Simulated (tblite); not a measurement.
## TiCl2O: frequency calculation

TiCl2O, SMILES [O]=[Ti]([Cl])[Cl], computed with GFN2-xTB harmonic vibrations, gas phase (tblite 0.8.0).

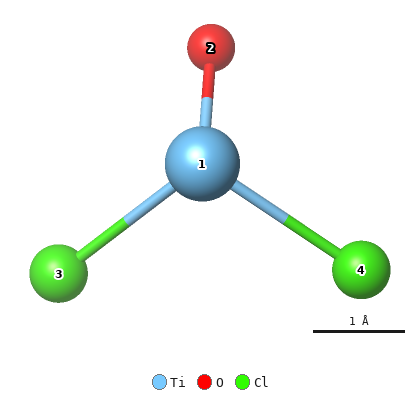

The input geometry (ball-and-stick view, seen on its broad side; atoms are numbered from 1 in the order of the input). Sticks mark near contacts. Bond lengths as drawn: Cl–Ti 2.15 Å and O–Ti 1.59 Å.

The input:
```
{"job": {"kind": "ir", "xc": "GFN2-xTB", "basis": "xTB"}, "charge": 0, "multiplicity": 1}
Ti     0.150294    -0.005849     0.565630
O      1.615252    -0.023372    -0.047837
Cl    -0.845545     1.704152    -0.263945
Cl    -0.899543    -1.665374    -0.299566
```

The first line tells a small driver script what to run in tblite; the rest is the geometry in Å.

Hardware: 1 CPU thread, shared host.

Command:
```bash
OMP_NUM_THREADS=1 python <driver script> task.json out
```

What the program printed:
```
mode    cm-1     km/mol
  1     130.1     22.08
  2     178.7     55.23
  3     197.2     43.20
  4     377.7     26.42
  5     423.4     86.75
  6     959.4     54.67
ZPE 13.556  H(298)-E 30.038  G(298)-E -66.342 kJ/mol  S 323.26 J/(mol K)
```

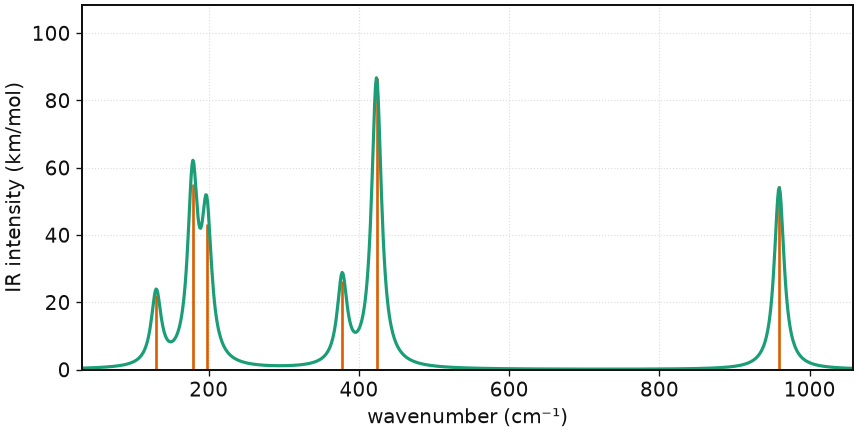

Harmonic infrared spectrum, unscaled: sticks (degenerate modes added up, dark ones marked on the axis) with a Lorentzian envelope of 16 cm⁻¹ full width, scaled to the tallest stick. 6 modes from 130 to 959 cm⁻¹, none imaginary. The strongest line is at 423 cm⁻¹ (87 km/mol). All modes, in cm⁻¹ (km/mol): 130 (22), 179 (55), 197 (43), 378 (26), 423 (87), 959 (55).

Summary:

```json
{"quantity": "outcome", "value": "converged"}
{"quantity": "total energy", "value": "−404.6930 eV"}
{"quantity": "zero-point energy", "value": "3.2400 kcal/mol"}
{"quantity": "peak memory", "value": "0.18 GiB"}
```

The GFN2-xTB harmonic vibrations run behind this (4 atoms in its input) took 0.09 s (wall time) on one thread of Arm Neoverse V2. The machine was shared, so the time is rough.
